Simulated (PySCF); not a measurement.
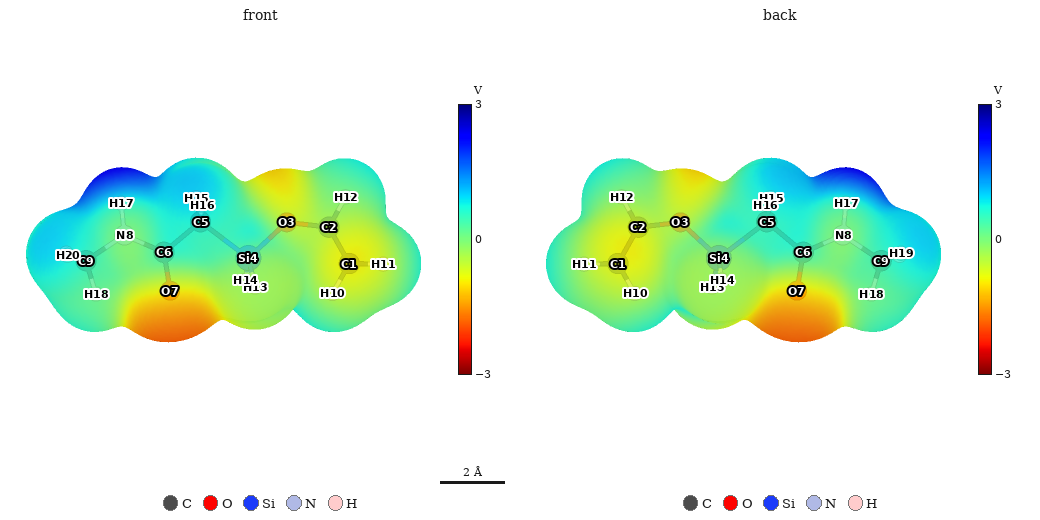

Figure 1: C5H11NO2Si (SMILES C=CO[SiH2]CC(=O)NC). The electrostatic potential painted on the density surface at 0.002 e/bohr³, seen from the front and from behind; red is negative and blue positive.

Geometry: GFN2-xTB.

These are results of PySCF, PBE0/pcSseg-1, SCF density, gas phase, non-relativistic, not measurements.

```xyz
20

C     4.2553   -0.8188    0.2734
C     3.4909   -0.2400    1.1816
O     2.1638   -0.0682    1.1126
Si    1.0947   -0.5033   -0.0539
C    -0.5149    0.1700    0.6989
C    -1.5313   -0.1494   -0.3468
O    -1.2221   -0.7982   -1.3323
N    -2.7808    0.3155   -0.1419
C    -3.8639    0.0961   -1.0696
H     3.8395   -1.2163   -0.6341
H     5.3149   -0.9066    0.4209
H     3.9021    0.1634    2.1010
H     1.0689   -1.9567   -0.1901
H     1.4141    0.1741   -1.3077
H    -0.4914    1.2407    0.8976
H    -0.7808   -0.3228    1.6335
H    -2.9751    0.8462    0.6924
H    -3.4658   -0.4936   -1.8935
H    -4.2439    1.0451   -1.4528
H    -4.6792   -0.4506   -0.5921
```

Where is the surface potential most negative and most positive?

The most negative region (about −1.8 V, or −42 kcal/mol for a unit charge) lies over O7, the most positive (about +2.3 V, or +53 kcal/mol for a unit charge) over H17. O7 is a likely acceptor of a hydrogen bond.

Time and hardware: the PBE0/pcSseg-1 NMR shielding run behind this (20 atoms in its input) took 92 s on one thread of Arm Neoverse N1, with a peak memory of 0.95 GiB. The host was shared, so the time is rough.
